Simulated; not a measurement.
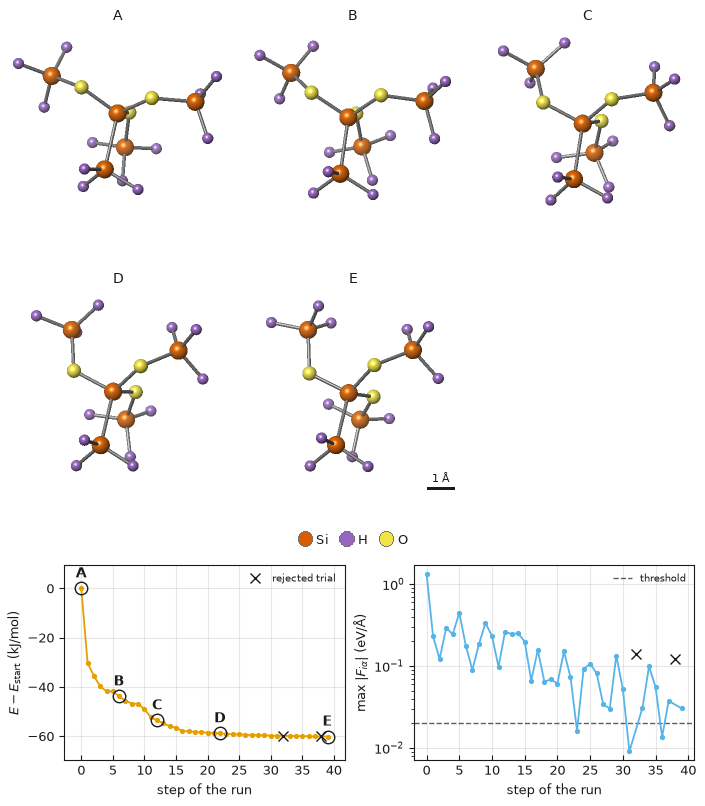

Frames of a relaxation of Si5H12O3, marked on the history of the run. A ball-and-stick model, seen at a tilt.

The run prepares the start of a later molecular dynamics calculation, from a guessed geometry.

Theory: RKS CAM-B3LYP-D4/STO-3G.

The input:
```yaml
crystal:
  periodic: [false, false, false]
  atoms:
    - { symbol: Si, position_ang: [0.0, 0.0, 0.0] }
    - { symbol: Si, position_ang: [0.0, 0.0, 2.22] }
    - { symbol: H, position_ang: [-1.3148, -0.4067, 2.7074] }
    - { symbol: H, position_ang: [1.0096, -0.9353, 2.7074] }
    - { symbol: H, position_ang: [0.3052, 1.342, 2.7074] }
    - { symbol: O, position_ang: [1.5842, 0.0, -0.5594] }
    - { symbol: Si, position_ang: [2.4906, -1.3762, -0.8866] }
    - { symbol: H, position_ang: [1.6598, -2.3521, -1.5857] }
    - { symbol: H, position_ang: [3.6318, -1.0202, -1.7249] }
    - { symbol: H, position_ang: [2.9691, -1.9538, 0.366] }
    - { symbol: O, position_ang: [-0.7913, 1.3709, -0.5594] }
    - { symbol: Si, position_ang: [-2.4002, 1.4263, -1.0396] }
    - { symbol: H, position_ang: [-3.2124, 0.6421, -0.1138] }
    - { symbol: H, position_ang: [-2.862, 2.8114, -1.0378] }
    - { symbol: H, position_ang: [-2.5267, 0.8736, -2.385] }
    - { symbol: O, position_ang: [-0.7913, -1.3709, -0.5594] }
    - { symbol: Si, position_ang: [-1.673, -2.4329, 0.3983] }
    - { symbol: H, position_ang: [-1.2634, -2.287, 1.792] }
    - { symbol: H, position_ang: [-3.0964, -2.1323, 0.2761] }
    - { symbol: H, position_ang: [-1.4264, -3.8036, -0.0398] }
basis:
  gaussian: { orbitals: STO-3G }
hamiltonian:
  xc: cam_b3lyp
  dispersion: d4
relax:
  f_tol: 0.02
  max_steps: 40
```

Run as
```bash
dft run input.yaml --threads 1 --pin off --max-ram 2048MiB --backend cpu --events-out ev --progress --plain --runs-dir out
```

Question: Describe the path.

Answer: The relaxation stopped without meeting its thresholds, so the last structure isn't shown to be converged. It used up its limit of 40 steps. Over 37 accepted moves (39 points after the start) the energy falls by 60.2 kJ/mol. Largest force component: 1.3 eV/Å at the start, 0.03 eV/Å at the end. The line search rejected the trial steps at points 32, 38 of the run, counted from 0. The forces were under the threshold at step 23 (counted from 0), but the run went on from there. The largest move after the best rigid fit is that of H13, 2.62 Å. By element the largest moves are H 2.62 Å, O 1.10 Å, Si 0.94 Å. Some distances before and after: Si1–Si2 2.220 → 2.263 Å, Si12–H14 1.460 → 1.440 Å, Si12–H13 1.460 → 1.445 Å, Si1–O11 1.679 → 1.672 Å. Bond angles that change, for instance: O6–Si1–O16 109.5° → 100.3°, Si1–O6–Si7 125.0° → 118.1°, Si2–Si1–O16 109.5° → 116.2°. Among other motions, groups turn about Si1–O11 by about 95°, Si1–O16 by about 50°, O16–Si17 by about 35°. Cost: 4.8 min on 1 thread of Intel(R) Xeon(R) Platinum 8488C (Sapphire Rapids) (shared host), peak memory 0.31 GiB. From step 0 to 6: H3 moves most (0.62 Å), energy −43.8 kJ/mol. From step 6 to 12: H8 moves most (0.96 Å), energy −9.74 kJ/mol. From step 12 to 22: H13 moves most (0.76 Å), energy −5.25 kJ/mol. From step 22 to 39: H atoms move most (0.85 Å), energy −1.32 kJ/mol.

```csv
step,"E − E(0), kJ/mol","largest force component, eV/Å",note
0,0.00,1.3472,
1,-30.18,0.2306,
2,-35.56,0.1220,
3,-39.71,0.2947,
4,-41.76,0.2441,
5,-41.76,0.4479,
6,-43.84,0.1784,
7,-45.56,0.0898,
8,-46.76,0.1843,
9,-46.81,0.3367,
10,-49.00,0.2332,
12,-53.58,0.2622,
13,-54.71,0.2468,
15,-56.51,0.1992,
16,-57.89,0.0667,
18,-58.26,0.0648,
19,-58.39,0.0687,
21,-58.66,0.1509,
22,-58.83,0.0734,
24,-59.20,0.0915,
25,-59.22,0.1069,
27,-59.53,0.0341,
28,-59.62,0.0303,
30,-59.73,0.0523,
31,-59.81,0.0091,
33,-59.89,0.0310,
34,-59.90,0.0992,
36,-60.03,0.0137,
37,-60.09,0.0376,
39,-60.15,0.0304,
```

Limits of the set-up: STO-3G is a minimal basis, so the numbers are rough.
